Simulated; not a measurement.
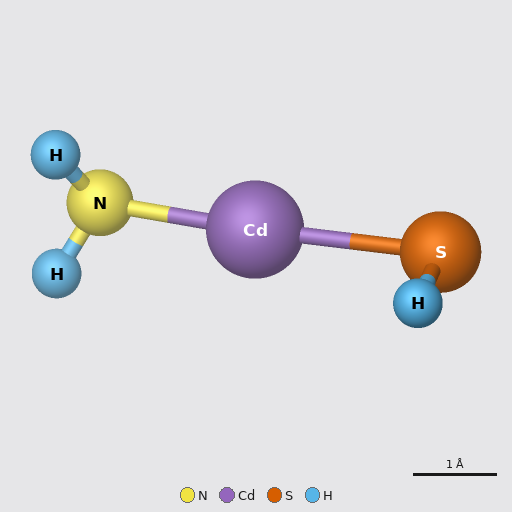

The structure as it stands in the input.

Input file:

```yaml
crystal:
  periodic: [false, false, false]
  atoms:
    - {symbol: N, position_ang: [-1.001642, -0.254186, -1.361683]}
    - {symbol: Cd, position_ang: [-0.006322, 0.342415, 0.281217]}
    - {symbol: S, position_ang: [1.009618, 1.218199, 2.185102]}
    - {symbol: H, position_ang: [-1.472223, -1.142565, -1.235750]}
    - {symbol: H, position_ang: [-0.399698, -0.356573, -2.170258]}
    - {symbol: H, position_ang: [1.870277, 0.192710, 2.301373]}
basis:
  gaussian: {orbitals: def2-SVP}
hamiltonian: {xc: {name: revPBE}, dispersion: d3bjatm}
md: {timestep: 1 fs, n_steps: 30, ensemble: nvt_nose_hoover, temperature: 300, initial_velocities: maxwell_boltzmann, seed: 586}
```

It was started with:

```sh
dft run in.yaml --threads 4 --pin off --events-out ev --progress --plain --max-ram 10444MiB
```

What the program printed (its end):

```
mean field -16933.23822173 eV, -622.2850268874 hartree, gradient 8.5e-6 eV, S^2 0.000000; 1 other end points of the search recorded, 0 dependent functions left out
the calculation of the forces begins
reference -16933.23827150 eV, -622.2850287167 hartree; 23, 23 occupied and 55, 55 virtual orbitals, 859 factors
md step    30: t =    30.00 fs  T =   144.4 K  F+E_penalty+E_count = -16933.50072468 eV  E_kin = 0.074661 eV  conserved = -16933.42926960 eV  (29 SCF iters, 3 dispersion substeps)
Total energy: -16933.50077445 eV, -622.2946755221 hartree
Atom 0 at    -1.121393    -0.274957    -1.346798 Å, force    -1.435210    -0.351626     1.702369 eV/Å
Atom 1 at     0.015517     0.343524     0.257919 Å, force    -0.121318    -0.141812     0.087933 eV/Å
Atom 2 at     0.995082     1.232340     2.253738 Å, force     0.029248    -0.142724    -0.175526 eV/Å
Atom 3 at    -1.530508    -1.227187    -1.203666 Å, force    -0.100113     0.519438     0.539922 eV/Å
Atom 4 at    -0.576014    -0.500236    -2.130702 Å, force     1.717389     0.010202    -2.102814 eV/Å
Atom 5 at     1.795729     0.136169     2.438096 Å, force    -0.089996     0.106522    -0.051884 eV/Å
Dipole moment:     0.130226    -0.440834    -0.255555 e Å
```

The calculation finished and met its thresholds.

Run time: the calculation behind this (6 atoms in its input) needed 18 s of wall time on 4 threads of Arm Neoverse V2. The host was shared, and the program was a development build.
